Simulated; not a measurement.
# interstitial H in Zn: molecular dynamics

Aim: see whether the interstitial stays in its void or moves on. The start is relaxed first. Runs: 200 steps of 0.5 fs at constant energy, with velocities drawn for 1200 K; 200 steps of 0.5 fs under a Langevin thermostat at 840 K. The host cell (hcp) has 12 atoms; the extra atom is the last.

All numbers below are computed with an electronic-structure code (DFT PBEsol, plane waves, PAW, scalar-relativistic, no spin polarisation).

## (1) The structure to begin with

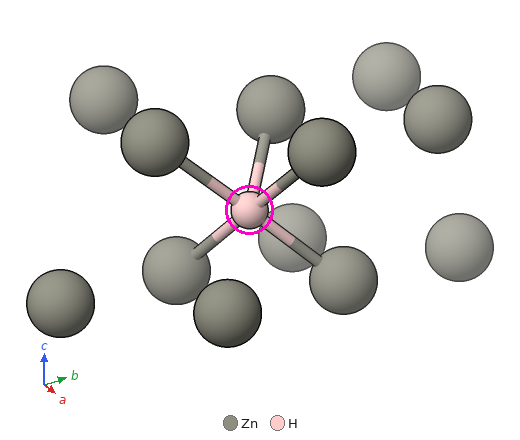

The starting structure, seen slightly off an axis (zinc grey, hydrogen pink). Each atom of the cell is drawn once, at one copy chosen for all pictures, so bonds across the cell's faces may be missing. Ringed: H13.

Structure file:

```xyz
13
Lattice="5.3200 0.0000 0.0000 -3.9900 6.9109 0.0000 0.0000 0.0000 4.9370" Properties=species:S:1:pos:R:3 pbc="T T T"
Zn    0.0000    0.0000    0.0000
Zn    0.0000    1.5358    2.4685
Zn   -1.3300    2.3036    0.0000
Zn   -1.3300    3.8394    2.4685
Zn   -2.6600    4.6073    0.0000
Zn   -2.6600    6.1430    2.4685
Zn    2.6600    0.0000    0.0000
Zn    2.6600    1.5358    2.4685
Zn    1.3300    2.3036    0.0000
Zn    1.3300    3.8394    2.4685
Zn    0.0000    4.6073    0.0000
Zn    0.0000    6.1430    2.4685
H     1.3037    0.7824    1.2475
```

## (2) Relaxing the start

input.yaml reads:

```yaml
crystal:
  lattice:
    - [5.32, 0.0, 0.0]
    - [-3.99, 6.910883, 0.0]
    - [0.0, 0.0, 4.93696]
  atoms:
    - { symbol: Zn, position: [0.0, 0.0, 0.0] }
    - { symbol: Zn, position: [0.1666667, 0.2222222, 0.5] }
    - { symbol: Zn, position: [0.0, 0.3333333, 0.0] }
    - { symbol: Zn, position: [0.1666667, 0.5555556, 0.5] }
    - { symbol: Zn, position: [0.0, 0.6666667, 0.0] }
    - { symbol: Zn, position: [0.1666667, 0.8888889, 0.5] }
    - { symbol: Zn, position: [0.5, 0.0, 0.0] }
    - { symbol: Zn, position: [0.6666667, 0.2222222, 0.5] }
    - { symbol: Zn, position: [0.5, 0.3333333, 0.0] }
    - { symbol: Zn, position: [0.6666667, 0.5555556, 0.5] }
    - { symbol: Zn, position: [0.5, 0.6666667, 0.0] }
    - { symbol: Zn, position: [0.6666667, 0.8888889, 0.5] }
    - { symbol: H, position: [0.3299571, 0.1132068, 0.2526925] }
basis:
  ecutwfc: 420.0
kpoints:
  mp_grid: { grid: [2, 2, 2] }
hamiltonian:
  xc: pbesol
scf:
  occupations: { method: fermi_dirac, width: 0.05 }
  lower_state_search: "off"
relax:
  f_tol: 0.08
  max_steps: 25
  adjacent_minimum: "off"
```

The run is started by

```sh
$ dft run input.yaml --threads 1 --pin off --max-ram 3072MiB --backend cpu --events-out ev --progress --plain --runs-dir out
```

The program printed:

```text
Warning: RAYON_NUM_THREADS=1 ignored (pool sized by the plan → 1); use --threads N
Engine: dft, aarch64-unknown-linux-gnu
Pseudopotentials: kind: paw
Pseudopotential: Zn, paw, valence charge 12, recommended cutoff 420 eV (normal), Zn.paw
Pseudopotential: H, paw, valence charge 1, recommended cutoff 420 eV (normal), H.paw
Functional definition: PBEsol
  exchange = pbesol_x
  correlation = pbesol_c
Crystal: 13 atoms, lattice volume = 181.512 Å³
Basis set: ecut = 420 eV, 3531 PW (Γ), exchange–correlation on 72×108×72 points (8 copies of the dense FFT grid, shifted against one another)
Bands: 87, of which v1, the nominal top of the filled ones, is band 73 counted from 1 (72 counted from 0)
Symmetry: 1 space group operations
Space group: P1 (ITA 1), of the structure as read, at distance tolerance 5.7e-5 Å
k-points: 8
Non-local potential: Zn, projectors of the file, l = 0: 2, l = 1: 2, l = 2: 3, l = 3: 1
Non-local potential: H, projectors of the file, l = 0: 2, l = 1: 1
PAW form: soft (Blöchl's): semilocal exchange-correlation on the pseudo side does not see the compensation charge
PAW frozen core: Zn, regenerated for the run's functional, and the local potential with it (the file was generated under x = pbe(κ = 0.804, μ = 0.2195149727645171), c = pbe(β = 0.06672455060314922))
PAW one-centre angular grid: Zn, 590 points (default); XC on 64 Gauss nodes
PAW one-centre angular grid: H, 110 points (default); XC on 64 Gauss nodes
Initial density: superposition of atomic densities (neutral atoms: chi_scale 0, normalization atom), corrected by the library's trained network
Initial wavefunctions: pseudopotential atomic-orbital guess
Functional: x = pbesol(κ = 0.804, μ = 0.12345679012345678), c = pbesol(β = 0.046)
SCF iter   1: F=—  HF=-39385.757983 eV  |F-HF|=—  |Δ(HF+E_count)|=         —  Δρ=6.91e-3  dr2=1.06e-1  ethr=1.77e-3  ⟨swp⟩=7.4  Hψ=2988  notcnv=0  defer=9
preconditioner: auto → Kerker (q_TF=auto, 2.628 Å⁻¹)  [metal: Δε(μ)=0.108 eV  Ē_g=10.601 eV  σ=0.050 eV  W_gap=0.47  n_scr=46 (ndim 8)  ℏωp=33.2 eV  f_vac=0.000  D(μ)=3.77/eV (n_scr^D=24)]
SCF iter   2: F=—  HF=-39385.741416 eV  |F-HF|=—  |Δ(HF+E_count)|=   1.66e-2  Δρ=2.81e-3  dr2=3.83e-2  ethr=7.32e-5  ⟨swp⟩=2.1  Hψ=1376  notcnv=0  defer=46
SCF iter   3: F=—  HF=-39385.734832 eV  |F-HF|=—  |Δ(HF+E_count)|=   6.58e-3  Δρ=2.21e-3  dr2=1.83e-2  ethr=2.64e-5  ⟨swp⟩=2.1  Hψ=1213  notcnv=0  defer=46
SCF iter   4: F=—  HF=-39385.730313 eV  |F-HF|=—  |Δ(HF+E_count)|=   4.52e-3  Δρ=6.72e-4  dr2=1.29e-3  ethr=1.26e-5  ⟨swp⟩=2.0  Hψ=1242  notcnv=0  defer=46
SCF iter   5: F=—  HF=-39385.730145 eV  |F-HF|=—  |Δ(HF+E_count)|=   1.68e-4  Δρ=2.29e-4  dr2=1.07e-4  ethr=8.88e-7  ⟨swp⟩=2.0  Hψ=1246  notcnv=0  defer=46
SCF iter   6: F=—  HF=-39385.730111 eV  |F-HF|=—  |Δ(HF+E_count)|=   3.40e-5  Δρ=1.34e-4  dr2=2.27e-5  ethr=6.90e-8  ⟨swp⟩=3.2  Hψ=3106  notcnv=0
SCF iter   7: F=-39385.730105 eV  HF=-39385.730109 eV  |F-HF|=3.57e-6  |Δ(HF+E_count)|=   2.20e-6  Δρ=4.31e-5  dr2=6.14e-6  ethr=1.56e-8  ⟨swp⟩=4.4  Hψ=2506  notcnv=0
SCF 1 converged in 7 iterations: F = -39385.730105 eV  dr2 = 6.14e-6
relax step   1: F+E_penalty+E_count = -39385.73010541 eV  Δ(F+E_penalty+E_count) = +0.000e0 eV  max|allowed force component| = 4.766e-1 eV/Å  Δτ_max = 0.0000 Å  (7 SCF iters, dr2 threshold 1.00e-4 eV, accepted)
Initial density: handed on by an earlier stage of this run
Initial wavefunctions: those handed on with the density
iter 1 solved again at ethr=4.22e-6 eV; its pass at ethr=3.10e-3 eV (dr2=6.12e-3 eV) is discarded
SCF iter   1: F=—  HF=-39385.878483 eV  |F-HF|=—  |Δ(HF+E_count)|=         —  Δρ=2.39e-3  dr2=6.17e-3  ethr=4.22e-6  ⟨swp⟩=1.6  Hψ=2933  notcnv=0  defer=46
preconditioner: auto → Resta (q_TF=auto, 2.628 Å⁻¹)  ε∞=10.7  [insulator: Δε(μ)=0.154 eV  Ē_g=10.638 eV  σ=0.050 eV  W_gap=0.64  n_scr=46 (ndim 8)  ℏωp=33.2 eV  f_vac=0.000  D(μ)=3.10/eV (n_scr^D=18)  ε∞_Penn≈10.7]
SCF iter   2: F=—  HF=-39385.877200 eV  |F-HF|=—  |Δ(HF+E_count)|=   1.28e-3  Δρ=1.29e-3  dr2=2.00e-3  ethr=4.22e-6  ⟨swp⟩=1.2  Hψ=784  notcnv=0  defer=46
SCF iter   3: F=—  HF=-39385.876918 eV  |F-HF|=—  |Δ(HF+E_count)|=   2.82e-4  Δρ=5.79e-4  dr2=3.82e-4  ethr=1.38e-6  ⟨swp⟩=2.0  Hψ=1223  notcnv=0  defer=46
SCF iter   4: F=—  HF=-39385.876720 eV  |F-HF|=—  |Δ(HF+E_count)|=   1.98e-4  Δρ=1.61e-4  dr2=4.00e-5  ethr=2.63e-7  ⟨swp⟩=2.0  Hψ=1219  notcnv=0  defer=46
SCF iter   5: F=-39385.876716 eV  HF=-39385.876717 eV  |F-HF|=1.39e-6  |Δ(HF+E_count)|=   2.44e-6  Δρ=3.22e-5  dr2=1.49e-6  ethr=9.79e-9  ⟨swp⟩=4.4  Hψ=2677  notcnv=0
SCF 2 converged in 5 iterations: F = -39385.876716 eV  dr2 = 1.49e-6
relax step   2: F+E_penalty+E_count = -39385.87671587 eV  Δ(F+E_penalty+E_count) = -1.466e-1 eV  max|allowed force component| = 1.941e-1 eV/Å  Δτ_max = 0.0680 Å  (5 SCF iters, dr2 threshold 1.42e-5 eV, accepted)
SCF iter   1: F=—  HF=-39385.923720 eV  |F-HF|=—  |Δ(HF+E_count)|=         —  Δρ=2.55e-3  dr2=8.58e-3  ethr=3.51e-5  ⟨swp⟩=6.5  Hψ=2528  notcnv=0  defer=46
preconditioner: auto → Resta (q_TF=auto, 2.628 Å⁻¹)  ε∞=10.7  [insulator: Δε(μ)=0.201 eV  Ē_g=10.634 eV  σ=0.050 eV  W_gap=0.76  n_scr=46 (ndim 8)  ℏωp=33.2 eV  f_vac=0.000  D(μ)=2.61/eV (n_scr^D=12)  ε∞_Penn≈10.7]
SCF iter   2: F=—  HF=-39385.921616 eV  |F-HF|=—  |Δ(HF+E_count)|=   2.10e-3  Δρ=1.42e-3  dr2=2.96e-3  ethr=5.92e-6  ⟨swp⟩=1.0  Hψ=808  notcnv=0  defer=46
SCF iter   3: F=—  HF=-39385.920835 eV  |F-HF|=—  |Δ(HF+E_count)|=   7.81e-4  Δρ=3.84e-4  dr2=1.68e-4  ethr=2.04e-6  ⟨swp⟩=2.0  Hψ=1218  notcnv=0  defer=46
SCF iter   4: F=—  HF=-39385.920770 eV  |F-HF|=—  |Δ(HF+E_count)|=   6.45e-5  Δρ=2.02e-4  dr2=4.78e-5  ethr=1.16e-7  ⟨swp⟩=2.0  Hψ=1221  notcnv=0  defer=46
SCF iter   5: F=—  HF=-39385.920823 eV  |F-HF|=—  |Δ(HF+E_count)|=   5.30e-5  Δρ=7.63e-5  dr2=7.21e-6  ethr=3.30e-8  ⟨swp⟩=2.1  Hψ=1142  notcnv=0  defer=46
SCF iter   6: F=—  HF=-39385.920822 eV  |F-HF|=—  |Δ(HF+E_count)|=   1.95e-6  Δρ=2.87e-5  dr2=8.76e-7  ethr=4.97e-9  ⟨swp⟩=2.0  Hψ=1216  notcnv=0  defer=46
SCF iter   7: F=-39385.920821 eV  HF=-39385.920821 eV  |F-HF|=6.20e-9  |Δ(HF+E_count)|=   4.23e-7  Δρ=5.97e-6  dr2=4.74e-8  ethr=6.90e-11  ⟨swp⟩=3.6  Hψ=3297  notcnv=0
SCF 3 converged in 7 iterations: F = -39385.920821 eV  dr2 = 4.74e-8
relax step   3: F+E_penalty+E_count = -39385.92082112 eV  Δ(F+E_penalty+E_count) = -4.411e-2 eV  max|allowed force component| = 1.033e-1 eV/Å  Δτ_max = 0.0571 Å  (7 SCF iters, accepted)
SCF iter   1: F=—  HF=-39385.943151 eV  |F-HF|=—  |Δ(HF+E_count)|=         —  Δρ=3.66e-3  dr2=1.86e-2  ethr=1.03e-4  ⟨swp⟩=6.4  Hψ=2295  notcnv=0  defer=44
preconditioner: auto → Resta (q_TF=auto, 2.628 Å⁻¹)  ε∞=10.7  [insulator: Δε(μ)=0.181 eV  Ē_g=10.632 eV  σ=0.050 eV  W_gap=0.72  n_scr=46 (ndim 8)  ℏωp=33.2 eV  f_vac=0.000  D(μ)=2.81/eV (n_scr^D=14)  ε∞_Penn≈10.7]
SCF iter   2: F=—  HF=-39385.938451 eV  |F-HF|=—  |Δ(HF+E_count)|=   4.70e-3  Δρ=2.00e-3  dr2=6.09e-3  ethr=1.28e-5  ⟨swp⟩=1.0  Hψ=808  notcnv=0  defer=44
SCF iter   3: F=—  HF=-39385.937014 eV  |F-HF|=—  |Δ(HF+E_count)|=   1.44e-3  Δρ=8.14e-4  dr2=7.26e-4  ethr=4.20e-6  ⟨swp⟩=2.0  Hψ=1229  notcnv=0  defer=44
SCF iter   4: F=—  HF=-39385.936606 eV  |F-HF|=—  |Δ(HF+E_count)|=   4.08e-4  Δρ=2.77e-4  dr2=8.05e-5  ethr=5.01e-7  ⟨swp⟩=2.0  Hψ=1224  notcnv=0  defer=44
SCF iter   5: F=—  HF=-39385.936660 eV  |F-HF|=—  |Δ(HF+E_count)|=   5.44e-5  Δρ=5.47e-5  dr2=4.22e-6  ethr=5.55e-8  ⟨swp⟩=2.4  Hψ=1214  notcnv=0  defer=44
SCF iter   6: F=—  HF=-39385.936660 eV  |F-HF|=—  |Δ(HF+E_count)|=   4.39e-7  Δρ=2.69e-5  dr2=7.43e-7  ethr=2.91e-9  ⟨swp⟩=2.0  Hψ=1228  notcnv=0  defer=44
SCF iter   7: F=—  HF=-39385.936659 eV  |F-HF|=—  |Δ(HF+E_count)|=   2.68e-7  Δρ=9.14e-6  dr2=1.03e-7  ethr=5.13e-10  ⟨swp⟩=2.0  Hψ=1224  notcnv=0  defer=44
SCF iter   8: F=-39385.936659 eV  HF=-39385.936659 eV  |F-HF|=7.65e-9  |Δ(HF+E_count)|=   1.00e-8  Δρ=2.61e-6  dr2=9.78e-9  ethr=6.90e-11  ⟨swp⟩=4.2  Hψ=2516  notcnv=0
SCF 4 converged in 8 iterations: F = -39385.936659 eV  dr2 = 9.78e-9
relax step   4: F+E_penalty+E_count = -39385.93665944 eV  Δ(F+E_penalty+E_count) = -1.584e-2 eV  max|allowed force component| = 5.459e-2 eV/Å  Δτ_max = 0.0986 Å  (8 SCF iters, accepted)
SCF converged after 8 iterations
Free energy (F): -39385.936659 eV
Harris-Foulkes:  -39385.936659 eV  (|F-HF|=7.65e-9)
Internal energy: -39385.909702 eV  (E = F + TS)
E sigma→0 (E₀):  -39385.923181 eV
Entropy (-TS):   -0.026958 eV (-2.074 meV/atom)
Fermi energy:    10.929242 eV
--- Per-component energies (eV) ---
  E_band       = 591.383766
  E_kinetic    = 1589.220660
  E_local      = -18414.076379  (includes V_loc(G=0)·N_el)
  E_nonlocal   = 7341.786204
  E_hartree    = 7707.621252
  E_xc         = -1646.190388
  E_vxc        = -652.974550  (∫ρ·V_xc dr)
  E_paw        = -21451.673401  (= ΣΔE_a)
  E_vpaw       = -4687.806227  (= ΣTr[D̂ρ^β])
  E_aug_tail   = -0.005392  (compensation charges beyond the density's cutoff)
  E_ewald      = -14522.160518
  E_core_change = 9.568259  (= ΣΔE_core)
  E_smearing   = -0.026958  (= −TS)
  E_closure    = 0.000000  (closes the sum)
  Σ components = -39385.936659   (vs F -39385.936659, Δ=0.00e0)
--- Forces (eV/Å), atoms counted from 1 ---
  atom   1  Zn     0.01404462     0.00016027    -0.02474780
  atom   2  Zn    -0.01928024     0.00332748     0.04288787
  atom   3  Zn    -0.01480899    -0.03644036     0.01475212
  atom   4  Zn     0.00448756    -0.00065395     0.00674882
  atom   5  Zn     0.00065720     0.00932847    -0.01205464
  atom   6  Zn     0.01287042     0.00057061     0.01669860
  atom   7  Zn     0.03402318    -0.02140080    -0.00412346
  atom   8  Zn    -0.02018782    -0.00694771    -0.01514772
  atom   9  Zn    -0.00467904     0.00933489    -0.05458498
  atom  10  Zn     0.00662195    -0.01824777     0.00964564
  atom  11  Zn    -0.00244182     0.03454376    -0.01174669
  atom  12  Zn     0.00100809     0.02267567    -0.00968773
  atom  13  H     -0.01232267     0.00376065     0.04136114
  max |Σ_I F_I| component: 1.12e-5 eV/Å
--- Relaxed structure (4 steps of the walk, 4 accepted, 0 SCFs on fresh bases) ---
  F+E_penalty+E_count = -39385.93665944 eV   max|allowed force component| = 5.459e-2 eV/Å
  atoms:
    - { symbol: Zn, position: [-0.0034233946731495085, 0.0011483449635543265, -0.02709097964169855] }
    - { symbol: Zn, position: [0.15905822070242434, 0.21745432467770415, 0.5221173463184499] }
    - { symbol: Zn, position: [0.010993086568018784, 0.34142807349776966, 0.010059374332844382] }
    - { symbol: Zn, position: [0.16320957907781197, 0.55234325419945, 0.5136544004086128] }
    - { symbol: Zn, position: [0.011326373356788322, 0.6710968780382511, 0.023764947911647058] }
    - { symbol: Zn, position: [0.151330703915994, 0.8748713149716767, 0.517742778412215] }
    - { symbol: Zn, position: [0.5073546212832691, 0.004666308755134412, -0.021622878766989203] }
    - { symbol: Zn, position: [0.6718219649248038, 0.21883389599141134, 0.5179104360446686] }
    - { symbol: Zn, position: [0.5164054299070514, 0.34588103430290335, -0.03259159116913588] }
    - { symbol: Zn, position: [0.6574368157346974, 0.5519717780763668, 0.47403703794631047] }
    - { symbol: Zn, position: [0.5032926875304727, 0.6680559009315219, -0.005489210988796832] }
    - { symbol: Zn, position: [0.6539352866400614, 0.8783845850380504, 0.5017773090460523] }
    - { symbol: H, position: [0.32721592503175606, 0.12040450655620642, 0.25842353014582004] }
```

Wall time 27 s (1 thread of Arm Neoverse V1, shared host); peak memory 0.46 GiB.

Relaxation path:

```csv
step,energy from step 1 (eV/cell),largest force component (eV/Å)
1,0.0000,0.4766
2,-0.1466,0.1941
3,-0.1907,0.1033
4,-0.2066,0.0546
```

Step 1 is the start.

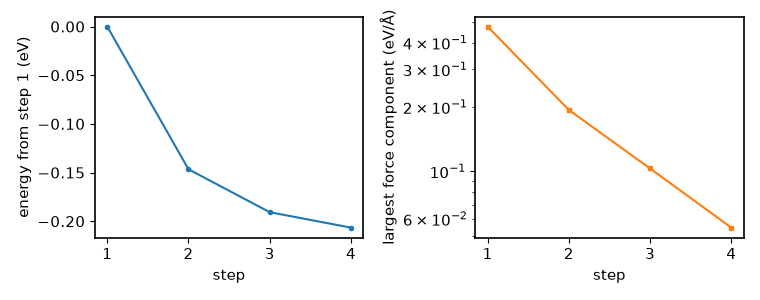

Energy and largest force along the relaxation.

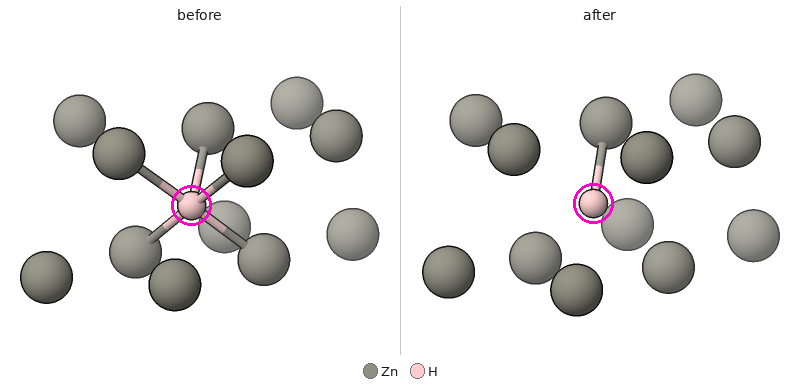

Before and after, at one scale. Each atom of the cell is drawn once, at one copy chosen for all pictures, so bonds across the cell's faces may be missing.

Largest move: Zn9, 0.19 Å.

## (3) Run 1

200 steps of 0.5 fs at constant energy, with velocities drawn for 1200 K, from the relaxed start.

input.yaml reads:

```yaml
crystal:
  lattice:
    - [5.32, 0.0, 0.0]
    - [-3.99, 6.910883, 0.0]
    - [0.0, 0.0, 4.93696]
  atoms:
    - { symbol: Zn, position: [-0.00342339, 0.00114834, -0.02709098] }
    - { symbol: Zn, position: [0.15905822, 0.21745432, 0.52211735] }
    - { symbol: Zn, position: [0.01099309, 0.34142807, 0.01005937] }
    - { symbol: Zn, position: [0.16320958, 0.55234325, 0.5136544] }
    - { symbol: Zn, position: [0.01132637, 0.67109688, 0.02376495] }
    - { symbol: Zn, position: [0.1513307, 0.87487131, 0.51774278] }
    - { symbol: Zn, position: [0.50735462, 0.00466631, -0.02162288] }
    - { symbol: Zn, position: [0.67182196, 0.2188339, 0.51791044] }
    - { symbol: Zn, position: [0.51640543, 0.34588103, -0.03259159] }
    - { symbol: Zn, position: [0.65743682, 0.55197178, 0.47403704] }
    - { symbol: Zn, position: [0.50329269, 0.6680559, -0.00548921] }
    - { symbol: Zn, position: [0.65393529, 0.87838459, 0.50177731] }
    - { symbol: H, position: [0.32721593, 0.12040451, 0.25842353] }
basis:
  ecutwfc: 420.0
kpoints:
  mp_grid: { grid: [2, 2, 2] }
hamiltonian:
  xc: pbesol
scf:
  occupations: { method: fermi_dirac, width: 0.002 }
  lower_state_search: "off"
  max_iter: 64
md:
  timestep: 0.5
  n_steps: 200
  ensemble: nve
  temperature: 1200.0
  initial_velocities: maxwell_boltzmann
  seed: 428672
```

The run is started by

```sh
$ dft run input.yaml --threads 1 --pin off --max-ram 3072MiB --backend cpu --events-out ev --progress --plain --runs-dir out
```

The program printed (excerpt; [...] marks lines left out):

```text
Warning: md: disabling space-group detection — thermal motion breaks the input geometry's symmetry, so no spatial operation reduces the k-mesh or symmetrises the density; time reversal is kept, so that k and −k are solved as one point where they differ and the mesh holds both, and exact [...]
Warning: RAYON_NUM_THREADS=1 ignored (pool sized by the plan → 1); use --threads N
[...]
[... 3 set-up lines as earlier in the session ...]
[...]
md step     9: t =     4.50 fs  T =  1194.2 K  F+E_penalty+E_count = -39385.91940248 eV  E_kin = 1.852390 eV  conserved = -39384.06701267 eV  (2 SCF iters)
[...]
md step    12: t =     6.00 fs  T =  1183.3 K  F+E_penalty+E_count = -39385.90244126 eV  E_kin = 1.835387 eV  conserved = -39384.06705389 eV  (3 SCF iters)
md step    13: t =     6.50 fs  T =  1177.7 K  F+E_penalty+E_count = -39385.89383051 eV  E_kin = 1.826766 eV  conserved = -39384.06706432 eV  (3 SCF iters)
md step    14: t =     7.00 fs  T =  1171.1 K  F+E_penalty+E_count = -39385.88354011 eV  E_kin = 1.816468 eV  conserved = -39384.06707176 eV  (4 SCF iters)
```

## (4) The output, continued: dynamics from the start

The log, continued (excerpt; [...] marks lines left out):

```text
md step    15: t =     7.50 fs  T =  1163.3 K  F+E_penalty+E_count = -39385.87150981 eV  E_kin = 1.804434 eV  conserved = -39384.06707534 eV  (3 SCF iters)
[...]
md step    29: t =    14.50 fs  T =  1002.3 K  F+E_penalty+E_count = -39385.62150586 eV  E_kin = 1.554670 eV  conserved = -39384.06683618 eV  (2 SCF iters)
[...]
  atom   4  Zn    -0.27767842    -0.41609675     0.21763726
  atom   5  Zn    -0.23683210    -0.39139746    -0.45422324
  atom   6  Zn     0.08717506     0.50732980     0.28548351
  atom   7  Zn    -0.32822205     0.57207751    -0.18390818
  atom   8  Zn    -0.07108344    -0.50634251    -0.46868014
[...]
--- MD trajectory: 200 steps, t = 0.0 → 100.0 fs ---
  final state: T = 682.4 K   F+E_penalty+E_count = -39385.12549204 eV   E_kin = 1.058513 eV
  conserved energy: peak-to-peak 5.496e-4 eV (4.228e-5 eV/atom) over 100.0 fs
```

Wall time 17 min (1 thread of Arm Neoverse V1, shared host); peak memory 0.52 GiB.

(Part 1 of 3 ends here.)
